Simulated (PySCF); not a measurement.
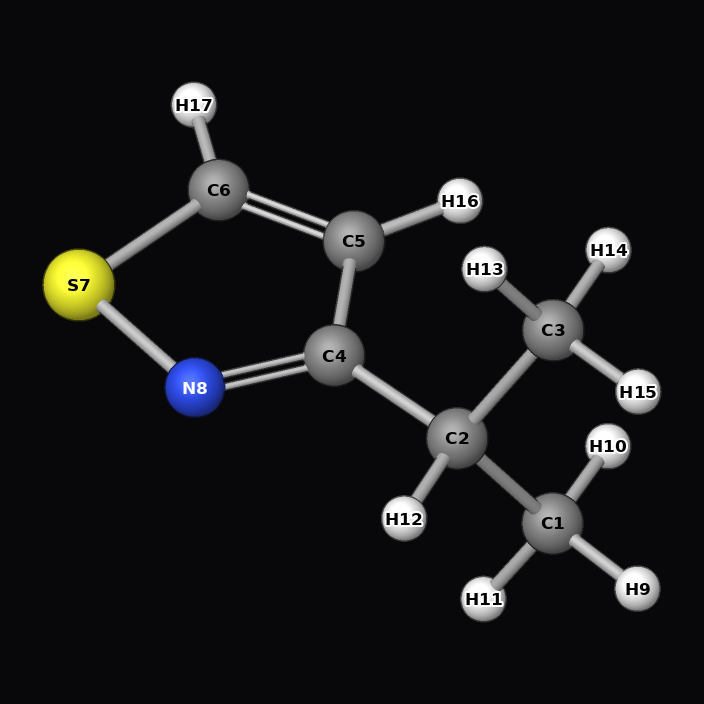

The questions are on isotropic NMR shieldings of the H atoms. Computed geometry: GFN2-xTB optimisation. No frequency run is at hand to confirm it as a minimum. Properties computed with GIAO PBE0/pcSseg-1 NMR shielding, non-relativistic, gas phase (PySCF 2.14.0).

List the isotropic NMR shieldings of the H atoms.

| atom | σ (ppm) |
| --- | --- |
| H9 | 30.35 |
| H10 | 30.54 |
| H11 | 30.33 |
| H12 | 28.26 |
| H13 | 30.33 |
| H14 | 30.55 |
| H15 | 30.35 |
| H16 | 24.46 |
| H17 | 23.23 |

Time and hardware: the PBE0/pcSseg-1 NMR shielding run behind this (17 atoms in its input) took 31 s of wall time on one thread (processor not recorded).
